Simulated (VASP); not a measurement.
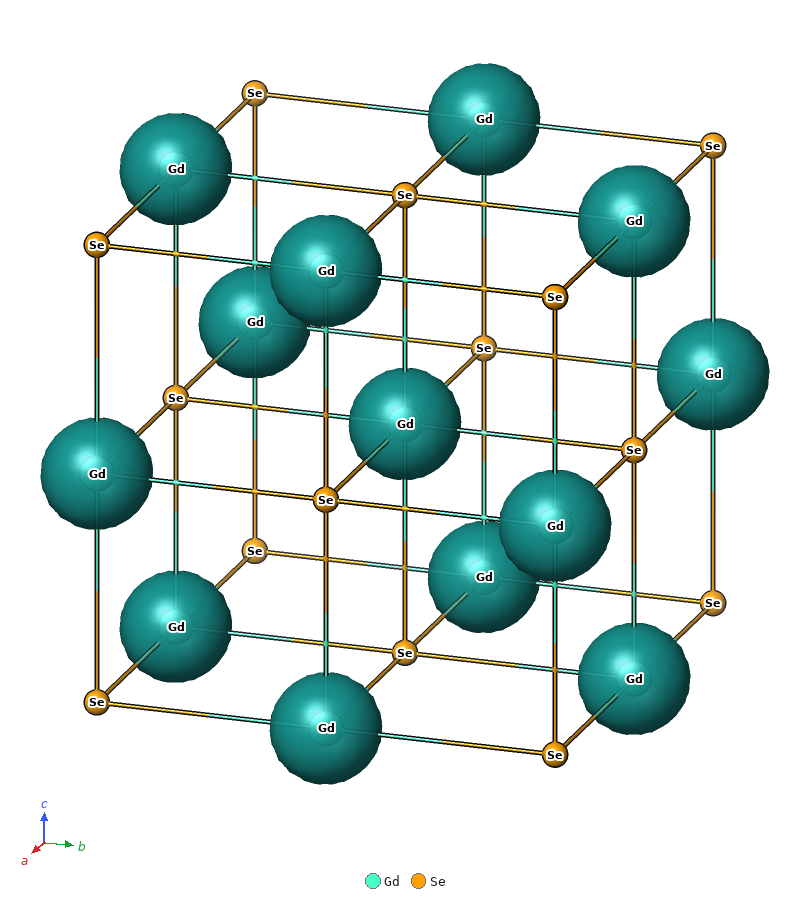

Figure. GdSe. Isosurface of the spin density at +1.5 e/Å³ (teal), seen at an oblique angle. Sticks mark near contacts.

Space group Fm-3m; a generated structure, not necessarily the stable one; built by placing these elements on a known structure type; computed pressure about 3 GPa in this cell; spin-polarised.

All numbers below come from VASP Kohn-Sham DFT of a periodic cell, PBE, DFT+U, VASP PAW PBE potentials, recommended (VASP).

In a PAW calculation such maps are meaningful between the atoms, not at the nuclei.

Q: Where is the spin, and how is it ordered?

A: The spin density sits on Gd: +6.9 μB (×4) in one cell of 8 atoms, with smaller moments on Se (up to −0.05 μB): parallel moments, as they must be, since the calculation's own cell holds one magnetic site. The cell of the calculation (2 atoms) carries 7.1 μB of net spin moment.

The PBE+U single point behind this (2 atoms in its input) needed 2.4 min of wall time on one MPI rank of Intel Xeon 6975P-C (Granite Rapids). Launch command: `mpirun -np 1 vasp_std > vasp.out`. The host was shared with other jobs, which can slow a run.
